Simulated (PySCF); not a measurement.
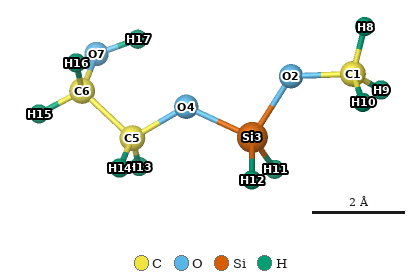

*The structure as given in the input (ball-and-stick view, seen at a tilt; atoms are numbered from 1 in the order of the input).*

Bond lengths as drawn: C–C 1.53 Å, C–H 1.09 to 1.10 Å, C–O 1.39 to 1.40 Å, H–O 0.97 Å, H–Si 1.47 Å and O–Si 1.61 Å.

## C$_{3}$H$_{10}$O$_{3}$Si: NMR shielding calculation

- system: C$_{3}$H$_{10}$O$_{3}$Si
- method: GIAO PBE0/pcSseg-1 NMR shielding, non-relativistic, gas phase (PySCF 2.14.0)

The geometry comes from this level: GFN2-xTB. Figures and captions count atoms from 1; the log counts them from 0 in places.

## Output
```
coarse grid: 14344 points
cycle   1  E = -634.7287179327  dE =  9.449e-01  |g| = 1.034e+00  |ddm| = 3.496e+00
cycle   2  E = -634.4584850786  dE =  2.702e-01  |g| = 1.594e+00  |ddm| = 1.980e+00
cycle   3  E = -634.9148831378  dE = -4.564e-01  |g| = 9.636e-02  |ddm| = 1.357e+00
cycle   4  E = -634.9161544162  dE = -1.271e-03  |g| = 5.479e-02  |ddm| = 9.707e-02
cycle   5  E = -634.9166530361  dE = -4.986e-04  |g| = 1.179e-02  |ddm| = 4.027e-02
cycle   6  E = -634.9166751397  dE = -2.210e-05  |g| = 2.847e-03  |ddm| = 9.235e-03
cycle   7  E = -634.9166769476  dE = -1.808e-06  |g| = 4.743e-04  |ddm| = 2.381e-03
final grid: 132896 points
cycle   8  E = -634.9884689547  dE = -2.505e-05  |g| = 1.340e-02  |ddm| = 2.133e-02
cycle   9  E = -634.9884367355  dE =  3.222e-05  |g| = 1.909e-02  |ddm| = 1.772e-02
cycle  10  E = -634.9885008069  dE = -6.407e-05  |g| = 1.286e-03  |ddm| = 1.128e-02
cycle  11  E = -634.9885011656  dE = -3.587e-07  |g| = 1.922e-04  |ddm| = 1.190e-03
cycle  12  E = -634.9885011722  dE = -6.563e-09  |g| = 8.186e-05  |ddm| = 1.960e-04
cycle  13  E = -634.9885011732  dE = -1.034e-09  |g| = 2.553e-05  |ddm| = 6.389e-05
cycle  14  E = -634.9885011733  dE = -1.171e-10  |g| = 4.149e-06  |ddm| = 2.253e-05
```

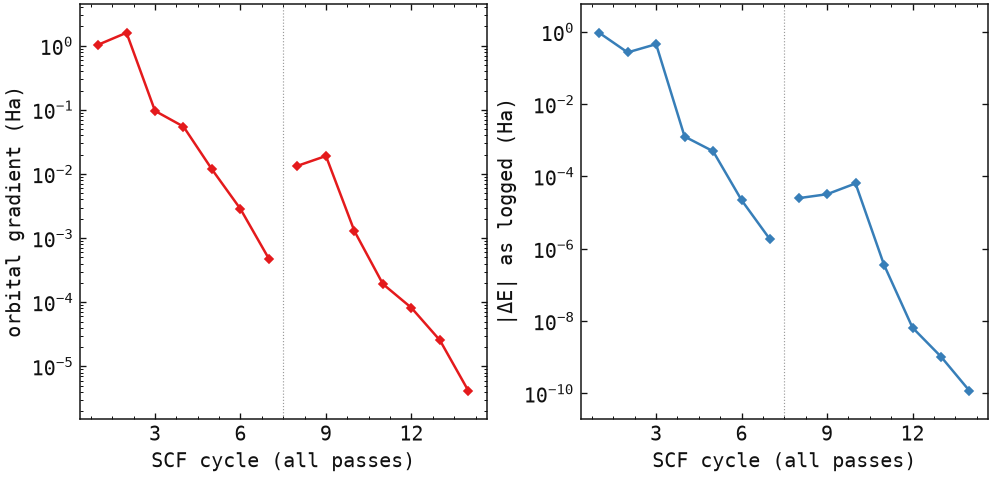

*Convergence of the self-consistent field: orbital gradient and size of the energy change against the SCF cycle. The dotted line marks the change from a coarse to the final integration grid.*

The first 7 cycles use a coarse grid, the final grid takes over at cycle 8, and the field converges after 14 cycles in all.

```
converged SCF energy = -634.9885011733

GIAO shielding tensors (ppm)
atom      isotropic    diamagn.    paramagn.     s11        s22        s33       span
  0 C      136.767     239.617    -102.851    110.276    114.254    185.771     75.495
  1 O      329.146     401.343     -72.197    295.194    324.718    367.525     72.331
  2 Si     375.759     883.717    -507.958    341.366    355.624    430.287     88.921
  3 O      308.130     401.675     -93.545    268.569    302.036    353.785     85.216
  4 C      121.820     243.740    -121.919    103.509    114.274    147.678     44.169
  5 C      119.078     244.336    -125.259    100.374    110.301    146.558     46.184
  6 O      311.952     391.112     -79.161    280.432    322.077    333.345     52.913
  7 H       27.707      27.116       0.591     23.376     25.603     34.142     10.766
  8 H       27.968      27.457       0.511     23.676     25.771     34.457     10.781
  9 H       28.006      27.190       0.816     23.760     25.770     34.488     10.728
 10 H       26.857      32.057      -5.200     23.879     24.986     31.704      7.824
 11 H       26.842      31.748      -4.906     23.879     24.886     31.763      7.884
 12 H       27.865      30.394      -2.528     22.947     26.802     33.847     10.899
 13 H       27.961      30.250      -2.289     23.094     27.698     33.091      9.997
 14 H       28.026      27.340       0.687     23.856     27.319     32.903      9.047
 15 H       27.476      29.291      -1.815     23.091     26.566     32.772      9.680
 16 H       29.874      34.503      -4.628     19.218     29.606     40.799     21.580
```

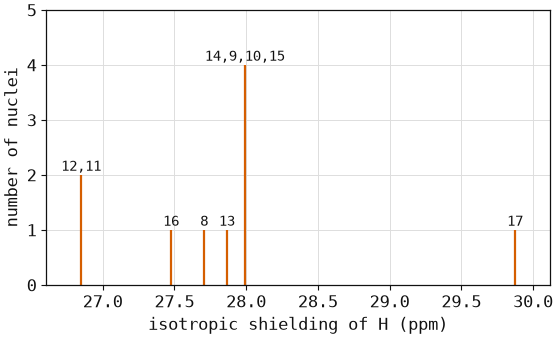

*Isotropic shieldings of the hydrogen nuclei in this fixed geometry, labelled by atom number; shielding grows to the right, so chemical shift grows to the left.*

The least shielded is H12 (26.8 ppm), the most shielded H17 (29.9 ppm).

This output came from the following input.

## Input
```
{"job": {"kind": "nmr", "xc": "PBE0", "basis": "pcSseg-1", "pop": false}, "charge": 0, "multiplicity": 1}
C      3.262343     0.734518     0.425456
O      1.880817     0.589707     0.487739
Si     1.009380    -0.500314    -0.317885
O     -0.451769    -0.121925     0.247254
C     -1.646767    -0.760306    -0.085747
C     -2.792690    -0.007692     0.591499
O     -2.873681     1.313745     0.131237
H      3.555755     1.506299     1.137353
H      3.577866     1.030891    -0.577828
H      3.765977    -0.200809     0.680113
H      1.094959    -0.317985    -1.770411
H      1.386064    -1.877010     0.018869
H     -1.784364    -0.749327    -1.172702
H     -1.625899    -1.803387     0.247942
H     -3.747371    -0.484369     0.359795
H     -2.632583    -0.028128     1.679163
H     -1.985036     1.688123     0.194760
```

The first line tells a small driver script what to run in PySCF; the rest is the geometry in Å.

Run as:
```bash
OMP_NUM_THREADS=1 python <driver script> task.json out
```

## Summary

| quantity | value |
| --- | --- |
| outcome | converged |
| total energy | −634.988501 hartree |
| HOMO | −7.62 eV |
| LUMO | 0.55 eV |
| dipole moment | 2.87 D |
| isotropic shielding, C | 119.1 to 136.8 ppm |
| isotropic shielding, O | 308.1 to 329.1 ppm |
| isotropic shielding, Si | 375.8 ppm |
| isotropic shielding, H | 26.8 to 29.9 ppm |
| hardware | 1 CPU thread, shared host |
| wall time | 23 s |
| peak memory | 0.79 GiB |

Settings noted for this run: PBE0/pcSseg-1.

Hardware used: one thread of Arm Neoverse V1. The machine was shared with other jobs.
